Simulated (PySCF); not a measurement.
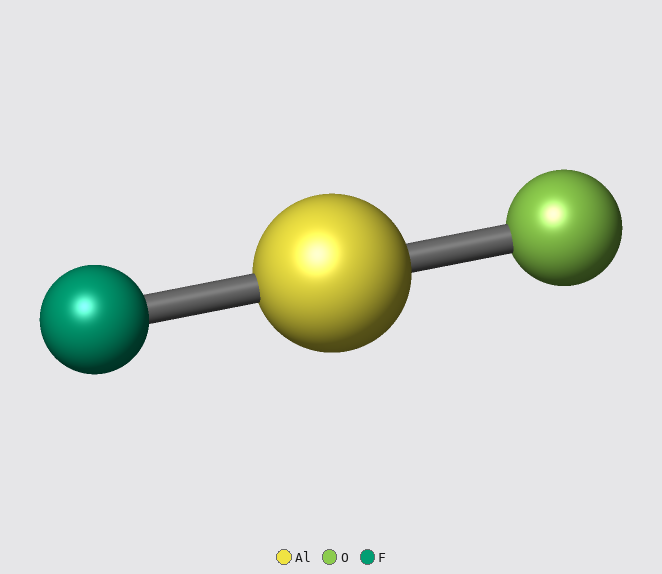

Rendered structure (ball-and-stick style). Every bond is drawn as one stick, whatever its order.

Computed geometry: PBE/def2-TZVP optimisation.

> Give the formula.

AlOF, 3 atoms: 1 aluminium, 1 oxygen and 1 fluorine.

> What is the point group of this geometry?

C∞v.

> How many bonds of each kind are drawn?

1 Al–O, 1 Al–F. Sticks follow a distance rule.

The parts below concern this one geometry. Atoms keep their numbers from picture to picture.

**Shape**

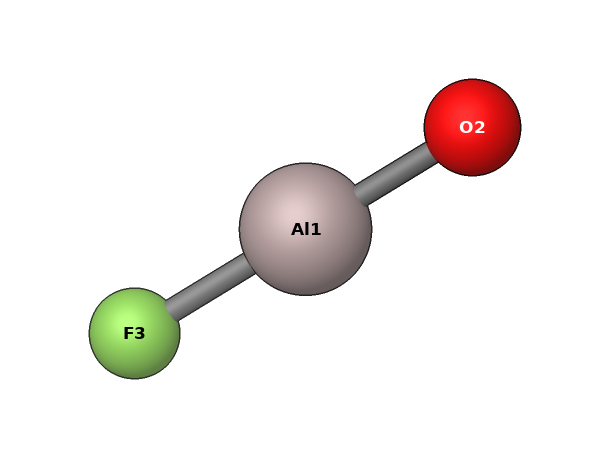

Which atoms are bonded, and how long are the bonds?

```csv
bond,length (Å)
Al1–O2,1.613
Al1–F3,1.652
```

**Vibrations**

Harmonic vibrations computed with RKS-based PBE, Al def2-TZVP, O def2-TZVP, F def2-TZVP; non-relativistic; density fitting (PySCF 2.14.0) at a stationary point of the same level.

> How many vibrational modes are there, and where do they lie?

4 modes: 191, 191, 711, 1129 cm⁻¹.

**Dipole moment**

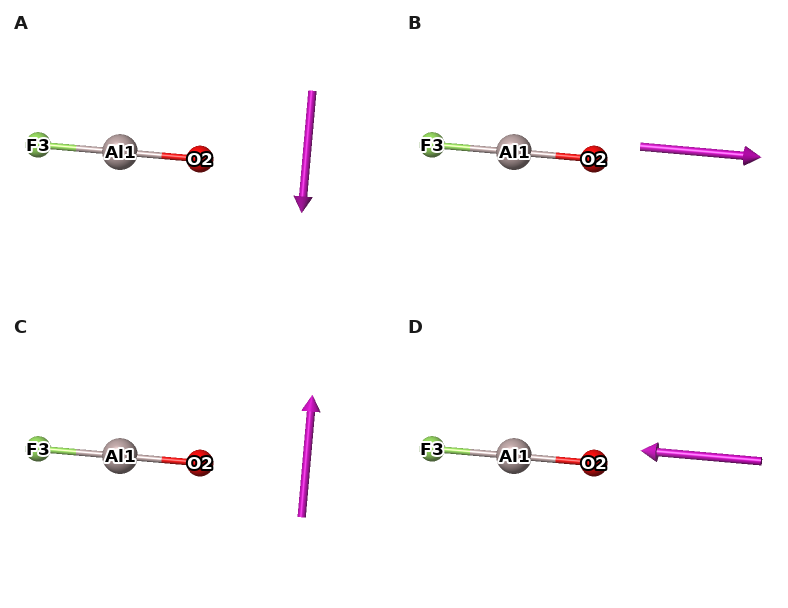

The same molecule four times, each with an arrow. Level of theory: RKS-based PBE, Al def2-TZVP, O def2-TZVP, F def2-TZVP; non-relativistic; density fitting (PySCF 2.14.0).

> Which arrow points along the dipole moment, from the negative to the positive end?

D. The dipole moment is 2.92 D; it points from the side of O2 to the side of F3 (the outermost atoms at the two ends).

**Charges**

The questions are on atomic polar tensor charges. Properties computed with RKS-based PBE, Al def2-TZVP, O def2-TZVP, F def2-TZVP; non-relativistic; density fitting (PySCF 2.14.0).

List the atomic polar tensor charges.

```
atom  value (e)
 Al1       1.15
  O2      −0.63
  F3      −0.52
```

The PySCF run behind this (3 atoms in its input) took 14 s on 2 threads of Arm Neoverse V1. The host was shared, so the time is rough.
